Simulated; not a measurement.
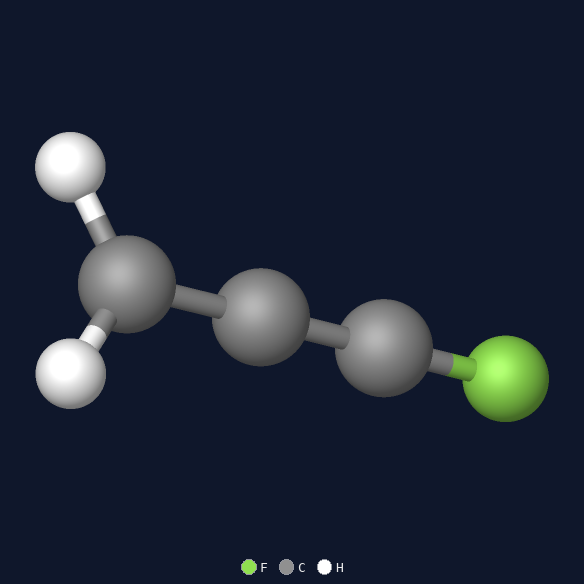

Rendered structure (ball-and-stick style).

State: charge +1, singlet. Computed geometry: PBE-D4/def2-SVP optimisation. No frequency run is at hand to confirm it as a minimum.

Question: Count the atoms of each element.

Answer: C₃H₂F⁺, 6 atoms: 3 carbon, 2 hydrogen and 1 fluorine.

Question: How many bonds of each kind are drawn?

Answer: 2 C–H, 2 C–C, 1 C–F. Sticks follow a distance rule.

Run time: the calculation behind this (6 atoms in its input) took 24 s of wall time on 2 threads of Arm Neoverse V1. The host was shared, so the time is rough. The program was a development build.
